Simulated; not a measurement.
# Pt/AlN/Re, plane by plane

A film of AlN between Pt and Re, with empty space beyond the electrodes. The atoms were relaxed with PBE.

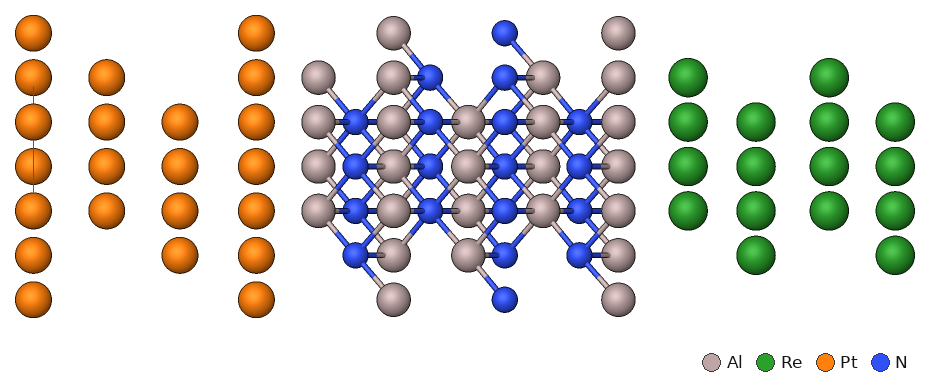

AlN has the rock-salt structure here. Left to right the picture shows four planes of Pt, nine planes that each hold Al or N, and four planes of Re. From its first to its last plane the AlN film measures 9.48 Å. Next to it the electrodes' nearest planes stand 1.96 Å away on the left and 2.20 Å on the right. To share one net in the plane, the materials are stretched (+) or compressed (−) along the interface: AlN by −2.5 % and Re by +1.3 %.

| plane | atoms | distance to the next (Å) |
| --- | --- | --- |
| 1 | 1 Pt | 2.32 |
| 2 | 1 Pt | 2.31 |
| 3 | 1 Pt | 2.42 |
| 4 | 1 Pt | 1.96 |
| 5 | 1 Al | 1.17 |
| 6 | 1 N | 1.20 |
| 7 | 1 Al | 1.15 |
| 8 | 1 N | 1.21 |
| 9 | 1 Al | 1.15 |
| 10 | 1 N | 1.21 |
| 11 | 1 Al | 1.15 |
| 12 | 1 N | 1.23 |
| 13 | 1 Al | 2.20 |
| 14 | 1 Re | 2.15 |
| 15 | 1 Re | 2.31 |
| 16 | 1 Re | 2.08 |
| 17 | 1 Re |  |

Measured cost: 84 s on 4 threads of Arm Neoverse V1, shared host (relaxation of atoms, PBE, Al5Re4Pt4N4, 17 atoms, k-mesh 12×12×1, cutoff 420 eV).
